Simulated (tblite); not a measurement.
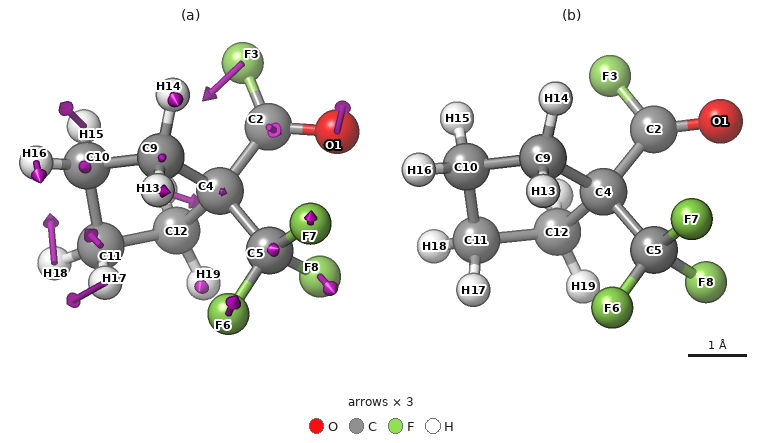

The structure of C7H8F4O before (left) and after (right) a relaxation, at one scale. The purple arrows give the displacements, 3 times their true length.

A ball-and-stick model, seen from a free direction.

Level of theory: GFN2-xTB geometry optimisation, gas phase in tblite. 

> Describe what moved and what it gained.

An H atom moves most after the best rigid fit: 0.45 Å. By element the largest moves are H 0.45 Å, O 0.36 Å, F 0.34 Å, C 0.20 Å. Among the contacts that change: C–F 1.393 → 1.343 Å, C–O 1.225 → 1.176 Å, C–C 1.508 → 1.550 Å, C–C 1.466 → 1.505 Å. Among the angles between lasting bonds that change: F–C–C 124.8° → 109.9°, O–C–C 117.2° → 130.5°, H–C–H 114.2° → 108.0°. Over 69 geometry steps the energy falls by 1.012 eV.

The GFN2-xTB geometry optimisation behind this (20 atoms in its input) needed 0.56 s on one thread of Arm Neoverse V1, with a peak memory of 0.18 GiB. The host was shared, so the time is rough.
